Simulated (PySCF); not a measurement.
# What a change does: excited-state calculation on SiH3Cl

System: SiH3Cl (chlorosilane), SMILES [SiH3]Cl.
Method of the first run: TDDFT wB97X-D/def2-SVPD, vertical, gas phase, core orbitals frozen in the response (PySCF 2.14.0).

The geometry comes from this level: PBE0-D3(BJ)/def2-SVP. Text and figures count atoms from 1; the logs count them from 0 in places.

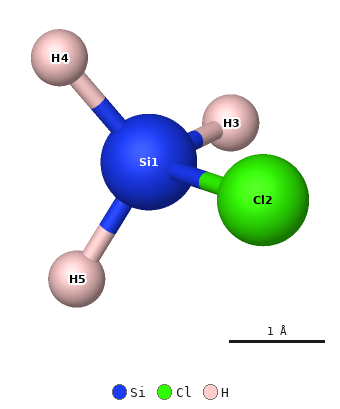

**Figure 1.** The structure as given in the input (ball-and-stick view, seen at a tilt; atoms are numbered from 1 in the order of the input). Bond lengths as drawn: Cl–Si 2.07 Å and H–Si 1.49 Å.

### The input, the first run
```
{"job": {"kind": "uv", "xc": "wB97X-D", "basis": "def2-SVPD", "ip": true}, "charge": 0, "multiplicity": 1}
Si     1.164099     0.919178    -0.417246
Cl     3.226844     0.843610    -0.295266
H      0.705614    -0.067343    -1.433819
H      0.755604     2.293649    -0.818468
H      0.591278     0.583531     0.915376
```

The first line tells a small driver script what to run in PySCF; the rest is the geometry in Å.

Launched with:
```bash
OMP_NUM_THREADS=1 python <driver script> task.json out
```

Hardware: 1 CPU thread, shared host.

### Output (the first run)
```
coarse grid: 5112 points
cycle   1  E = -751.1870401122  dE = -1.412e-01  |g| = 2.414e-01  |ddm| = 2.081e+00
cycle   2  E = -751.1992820743  dE = -1.224e-02  |g| = 1.702e-01  |ddm| = 6.054e-01
cycle   3  E = -751.2076478014  dE = -8.366e-03  |g| = 1.168e-02  |ddm| = 2.422e-01
cycle   4  E = -751.2077174473  dE = -6.965e-05  |g| = 3.213e-03  |ddm| = 6.750e-02
cycle   5  E = -751.2077216115  dE = -4.164e-06  |g| = 6.990e-04  |ddm| = 1.314e-02
final grid: 39792 points
cycle   6  E = -751.2980040044  dE = -2.496e-05  |g| = 2.778e-03  |ddm| = 4.413e-02
cycle   7  E = -751.2980053536  dE = -1.349e-06  |g| = 1.530e-03  |ddm| = 7.022e-03
cycle   8  E = -751.2980059423  dE = -5.887e-07  |g| = 2.282e-04  |ddm| = 2.231e-03
cycle   9  E = -751.2980059619  dE = -1.962e-08  |g| = 5.872e-05  |ddm| = 4.708e-04
cycle  10  E = -751.2980059633  dE = -1.423e-09  |g| = 1.158e-05  |ddm| = 1.058e-04
cycle  11  E = -751.2980059634  dE = -9.982e-11  |g| = 2.754e-06  |ddm| = 3.616e-05
converged SCF energy = -751.2980059634

Static polarisability (au): isotropic 42.160, principal 38.781 38.783 48.917

Singlet excitations
state   eV       nm        f      main configurations
  1   7.4977    165.4   0.01280   H->L 0.77, H-1->L 0.17
  2   7.4981    165.4   0.01284   H-1->L 0.77, H->L 0.17
  3   8.7007    142.5   0.01702   H->L+1 0.88
  4   8.7011    142.5   0.01700   H-1->L+1 0.88
  5   8.7891    141.1   0.00000   H-1->L+2 0.41, H->L+3 0.41
  6   9.0776    136.6   0.01080   H->L+2 0.25, H-1->L+3 0.24, H-2->L 0.20
  7   9.0779    136.6   0.01081   H->L+3 0.24, H-1->L+2 0.24, H-3->L 0.20
  8   9.2532    134.0   0.01848   H-1->L+3 0.38, H->L+2 0.38, H-4->L 0.09
  9   9.3335    132.8   0.03855   H-2->L 0.61, H-1->L+3 0.12, H->L+2 0.12
 10   9.3340    132.8   0.03861   H-3->L 0.61, H->L+3 0.12, H-1->L+2 0.12

Triplet excitations (Tamm-Dancoff, eV): 7.1329 7.1334 8.3789 8.3789
Vertical ionisation energy (delta-SCF) = 11.6772 eV
```

For the second run the input was changed thus:
```diff
-"xc": "wB97X-D"
+"xc": "CAM-B3LYP"
```

How does the second run compare with the first run?

The total energies belong to different methods, so their difference says nothing on which is more stable or more accurate. The HOMO goes from −10.96 to −10.43 eV. The LUMO goes from 1.41 to 0.61 eV. The lowest excitation goes from 7.50 to 7.42 eV. The strongest computed line goes from 9.33 to 9.26 eV (the strongest in each run, whichever transition that is). The functional changes from wB97X-D to CAM-B3LYP. The SCF takes 9 iterations against 11.

### Output (the second run)
```
coarse grid: 5112 points
cycle   1  E = -751.2151395419  dE = -1.255e-01  |g| = 2.373e-01  |ddm| = 2.112e+00
cycle   2  E = -751.2232869862  dE = -8.147e-03  |g| = 1.916e-01  |ddm| = 5.871e-01
cycle   3  E = -751.2340063500  dE = -1.072e-02  |g| = 1.142e-02  |ddm| = 2.622e-01
cycle   4  E = -751.2340562172  dE = -4.987e-05  |g| = 3.443e-03  |ddm| = 4.401e-02
cycle   5  E = -751.2340599927  dE = -3.775e-06  |g| = 7.200e-04  |ddm| = 8.060e-03
final grid: 39792 points
cycle   6  E = -751.3169701178  dE = -1.688e-06  |g| = 9.348e-04  |ddm| = 1.029e-02
cycle   7  E = -751.3169702011  dE = -8.326e-08  |g| = 7.330e-04  |ddm| = 2.191e-03
cycle   8  E = -751.3169703402  dE = -1.391e-07  |g| = 2.613e-05  |ddm| = 9.551e-04
cycle   9  E = -751.3169703404  dE = -2.557e-10  |g| = 9.085e-06  |ddm| = 6.844e-05
converged SCF energy = -751.3169703404

Static polarisability (au): isotropic 42.331, principal 38.966 38.969 49.057

Singlet excitations
state   eV       nm        f      main configurations
  1   7.4209    167.1   0.01399   H->L 0.93
  2   7.4212    167.1   0.01400   H-1->L 0.93
  3   8.4738    146.3   0.01281   H->L+1 0.91
  4   8.4743    146.3   0.01281   H-1->L+1 0.91
  5   8.7229    142.1   0.00000   H-1->L+2 0.44, H->L+3 0.44
  6   9.0146    137.5   0.01156   H->L+2 0.31, H-1->L+3 0.31, H-2->L 0.16
  7   9.0150    137.5   0.01165   H->L+3 0.31, H-1->L+2 0.31, H-3->L 0.16
  8   9.1815    135.0   0.01954   H-1->L+3 0.41, H->L+2 0.40
  9   9.2590    133.9   0.03381   H-2->L 0.64, H-1->L+3 0.10, H->L+2 0.10
 10   9.2597    133.9   0.03383   H-3->L 0.64, H->L+3 0.10, H-1->L+2 0.10

Triplet excitations (Tamm-Dancoff, eV): 7.0029 7.0033 8.0614 8.0615
Vertical ionisation energy (delta-SCF) = 11.6600 eV
```

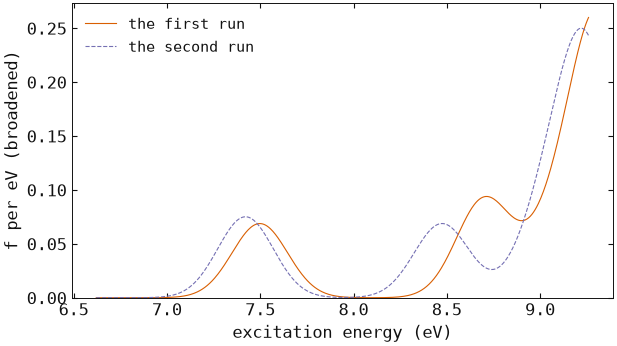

**Figure 2.** Absorption of the two runs from their computed states, each broadened by a Gaussian of 0.35 eV full width; the range ends where the shorter list of states ends.

### The two runs side by side

| quantity | the first run | the second run |
| --- | --- | --- |
| outcome | converged | converged |
| total energy (hartree) | −751.298006 | −751.316970 |
| HOMO (eV) | −10.96 | −10.43 |
| LUMO (eV) | 1.41 | 0.61 |
| dipole moment (D) | 1.44 | 1.45 |
| lowest excitation (eV) | 7.50 | 7.42 |
| SCF iterations | 11 | 9 |
| strongest computed line (eV) | 9.33 | 9.26 |
| basis functions | 75 | 75 |
| wall time (shared host) | 9.2 s | 9.7 s |

Hardware used for the timed runs behind this: one thread of Arm Neoverse N1. The machines were shared with other jobs.
